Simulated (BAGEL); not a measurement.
# CuSiNH6 (Cu(NH3)(SiH3)) at HF/6-31G(d) (density fitting with qzvpp-jkfit, spherical functions)

Aim: the energy change on altering one bond length of CuSiNH6 (Cu(NH3)(SiH3)) at HF/6-31G* (density fitting with qzvpp-jkfit, spherical functions), from 2 runs. 

Program for the calculation: BAGEL 1.2.2.

9 further runs of the same task are left out: 2 for a known fault of the program, 5 that didn't finish, 2 set aside as unsound or not needed.

**1. The molecule**

The species is CuSiNH6 (9 atoms), meant as a singlet with charge 0. As SMILES, `[NH3]->[Cu][SiH3]`. The shape comes from GFN2-xTB, which is rough for such elements, and wasn't checked as a minimum.

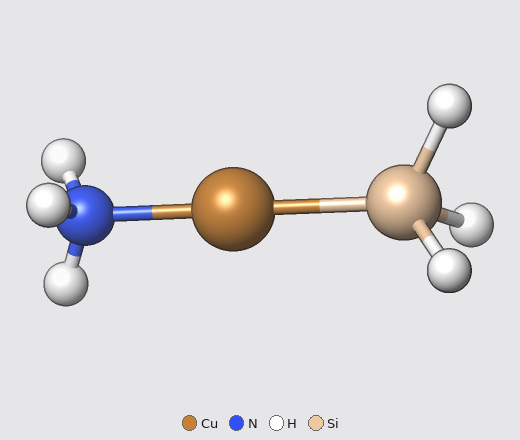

Viewed from a chosen angle; copper orange, nitrogen blue, hydrogen white, silicon light orange.

**2. A single-point energy at HF/6-31G(d) (density fitting with qzvpp-jkfit, spherical functions)**

input.json

```json
{ "bagel" : [

{
  "title" : "molecule",
  "basis" : "6-31gs.json",
  "df_basis" : "qzvpp-jkfit",
  "angstrom" : true,
  "geometry" : [
    { "atom" : "Cu", "xyz" : [       0.004000,      -0.000870,       0.254350 ] },
    { "atom" : "N", "xyz" : [      -0.000190,      -0.015400,       2.252340 ] },
    { "atom" : "H", "xyz" : [      -0.944300,      -0.192590,       2.593120 ] },
    { "atom" : "H", "xyz" : [       0.319430,       0.885810,       2.606190 ] },
    { "atom" : "H", "xyz" : [       0.621400,      -0.748020,       2.593260 ] },
    { "atom" : "Si", "xyz" : [       0.001400,       0.015140,      -2.040590 ] },
    { "atom" : "H", "xyz" : [       1.256790,       0.372290,      -2.753950 ] },
    { "atom" : "H", "xyz" : [      -0.935020,       0.930500,      -2.747270 ] },
    { "atom" : "H", "xyz" : [      -0.323500,      -1.246870,      -2.757450 ] }
  ]
},

{ "title" : "hf" },

{ "title" : "print", "file" : "orbitals.molden", "orbitals" : true }

]}
```

The basis set 6-31G* is read from a file made from the Basis Set Exchange's data (not shown).

Started as:

```bash
BAGEL_NUM_THREADS=1 BAGEL input.json > input.out
```

Output:

```text
* using 1 threads per process

  ===============================================================
  ===============================================================

  *** Geometry ***

  { "atom" : "Cu", "xyz" : [      0.007559,     -0.001644,      0.480652 ] },
  { "atom" : "N", "xyz" : [     -0.000359,     -0.029102,      4.256306 ] },
  { "atom" : "H", "xyz" : [     -1.784468,     -0.363942,      4.900287 ] },
  { "atom" : "H", "xyz" : [      0.603635,      1.673938,      4.924985 ] },
  { "atom" : "H", "xyz" : [      1.174276,     -1.413553,      4.900551 ] },
  { "atom" : "Si", "xyz" : [      0.002646,      0.028610,     -3.856156 ] },
  { "atom" : "H", "xyz" : [      2.374989,      0.703526,     -5.204211 ] },
  { "atom" : "H", "xyz" : [     -1.766932,      1.758390,     -5.191588 ] },
  { "atom" : "H", "xyz" : [     -0.611326,     -2.356243,     -5.210825 ] },

  Number of auxiliary basis functions:      577

  Since a DF basis is specified, we compute 2- and 3-index integrals:
    o Being stored without compression. Storage requirement is 0.028 GB

  Number of basis functions:       78
  Number of electrons      :       56

    * METHOD: MOLECULE                             0.94

  *** RHF ***

  === Nuclear Repulsion ===
   226.8760680390

      * DIIS with orbital gradients will be used.

  === RHF iteration (6-31gs.json) ===
      0      -1984.97421837          0.03394063           0.24
      1      -1982.60938317          0.09204874           0.23
      2      -1985.45651145          0.00507343           0.22
      3      -1985.47135386          0.00237745           0.13
      4      -1985.47460607          0.00070973           0.13
      5      -1985.47546176          0.00034127           0.14
      6      -1985.47568183          0.00012602           0.15
      7      -1985.47572455          0.00003026           0.16
      8      -1985.47572674          0.00001016           0.15
      9      -1985.47572703          0.00000402           0.18
     10      -1985.47572705          0.00000141           0.15
     11      -1985.47572705          0.00000042           0.15
     12      -1985.47572705          0.00000025           0.14
     13      -1985.47572705          0.00000006           0.20
     14      -1985.47572705          0.00000003           0.21
     15      -1985.47572705          0.00000001           0.21
    * SCF iteration converged.

    * Permanent dipole moment:
           (   -0.000281,     0.027917,    -3.832661) a.u.

    * METHOD: HF                                   3.29

    * METHOD: PRINT                                0.02

  ===============================================================
```

Wall time 4.8 s (1 thread of Intel Xeon at 2.50GHz (Skylake/Cascade Lake), shared host).

**3. The distorted shape at the same level**

input.json

```json
{ "bagel" : [

{
  "title" : "molecule",
  "basis" : "6-31gs.json",
  "df_basis" : "qzvpp-jkfit",
  "angstrom" : true,
  "geometry" : [
    { "atom" : "Cu", "xyz" : [   -0.623659,   -0.179435,    0.611010 ] },
    { "atom" : "N", "xyz" : [   -0.627849,   -0.193965,    2.609000 ] },
    { "atom" : "H", "xyz" : [   -1.571959,   -0.371155,    2.949780 ] },
    { "atom" : "H", "xyz" : [   -0.308229,    0.707245,    2.962850 ] },
    { "atom" : "H", "xyz" : [   -0.006259,   -0.926585,    2.949920 ] },
    { "atom" : "Si", "xyz" : [   -0.626259,   -0.163425,   -1.683930 ] },
    { "atom" : "H", "xyz" : [    1.256790,    0.372290,   -2.753950 ] },
    { "atom" : "H", "xyz" : [   -1.562679,    0.751935,   -2.390610 ] },
    { "atom" : "H", "xyz" : [   -0.951159,   -1.425435,   -2.400790 ] }
  ]
},
{ "title" : "hf" },
{ "title" : "print", "file" : "orbitals.molden", "orbitals" : true }

]}
```

The basis set 6-31G* is read from a file made from the Basis Set Exchange's data (not shown).

Started as:

```bash
BAGEL_NUM_THREADS=1 BAGEL input.json > input.out
```

Output:

```text
* using 1 threads per process

  ===============================================================
  ===============================================================

  *** Geometry ***

  { "atom" : "Cu", "xyz" : [     -1.178545,     -0.339083,      1.154642 ] },
  { "atom" : "N", "xyz" : [     -1.186463,     -0.366541,      4.930295 ] },
  { "atom" : "H", "xyz" : [     -2.970572,     -0.701381,      5.574276 ] },
  { "atom" : "H", "xyz" : [     -0.582468,      1.336499,      5.598975 ] },
  { "atom" : "H", "xyz" : [     -0.011828,     -1.750992,      5.574541 ] },
  { "atom" : "Si", "xyz" : [     -1.183458,     -0.308828,     -3.182167 ] },
  { "atom" : "H", "xyz" : [      2.374989,      0.703526,     -5.204211 ] },
  { "atom" : "H", "xyz" : [     -2.953035,      1.420951,     -4.517598 ] },
  { "atom" : "H", "xyz" : [     -1.797430,     -2.693682,     -4.536836 ] },

  Number of auxiliary basis functions:      577

  Since a DF basis is specified, we compute 2- and 3-index integrals:
    o Being stored without compression. Storage requirement is 0.028 GB

  Number of basis functions:       78
  Number of electrons      :       56

    * METHOD: MOLECULE                             1.03

  *** RHF ***

  === Nuclear Repulsion ===
   224.2880829646

      * DIIS with orbital gradients will be used.

  === RHF iteration (6-31gs.json) ===
      0      -1984.90084169          0.03398378           0.22
      1      -1982.02077740          0.09843476           0.26
      2      -1985.38496637          0.00532734           0.21
      3      -1985.40262284          0.00236996           0.22
      4      -1985.40615126          0.00074262           0.21
      5      -1985.40712547          0.00035303           0.21
      6      -1985.40737609          0.00013510           0.18
      7      -1985.40742597          0.00003474           0.19
      8      -1985.40742906          0.00001168           0.18
      9      -1985.40742939          0.00000443           0.18
     10      -1985.40742942          0.00000231           0.22
     11      -1985.40742942          0.00000068           0.21
     12      -1985.40742942          0.00000028           0.22
     13      -1985.40742942          0.00000010           0.21
     14      -1985.40742942          0.00000004           0.28
     15      -1985.40742942          0.00000001           0.28
     16      -1985.40742942          0.00000000           0.32
    * SCF iteration converged.

    * Permanent dipole moment:
           (    0.728328,     0.235577,    -4.330974) a.u.

    * METHOD: HF                                   4.52

    * METHOD: PRINT                                0.01

  ===============================================================
```

Wall time 6.3 s (1 thread of Intel Xeon at 2.50GHz (Skylake/Cascade Lake), shared host).

**4. Summary of results**

Level: HF/6-31G* (density fitting with qzvpp-jkfit, spherical functions).

```
                                                          quantity           value
                                         first shape: total energy  -1985.47573 Eh
                                        first shape: dipole moment          9.74 D
                                          first shape: HOMO energy        -7.78 eV
                                          first shape: LUMO energy         2.28 eV
                                        first shape: HOMO–LUMO gap        10.06 eV
                                     distorted shape: total energy  -1985.40743 Eh
                                    distorted shape: dipole moment         11.18 D
                                      distorted shape: HOMO energy        -7.76 eV
                                      distorted shape: LUMO energy         1.88 eV
                                    distorted shape: HOMO–LUMO gap         9.63 eV
energy change with the Si6–H7 bond stretched from 1.487 to 2.231 Å        1.858 eV
```

**Reading.** One bond (distorted shape) is far stretched, which a spin-restricted single reference describes badly; a broken-symmetry solution may lie lower. With the Si6–H7 bond stretched from 1.487 to 2.231 Å the energy rises by 1.86 eV (43 kcal/mol). The first shape isn't relaxed at this level, so the change isn't measured from a minimum. A restricted reference can't describe the breaking bond well at this length.
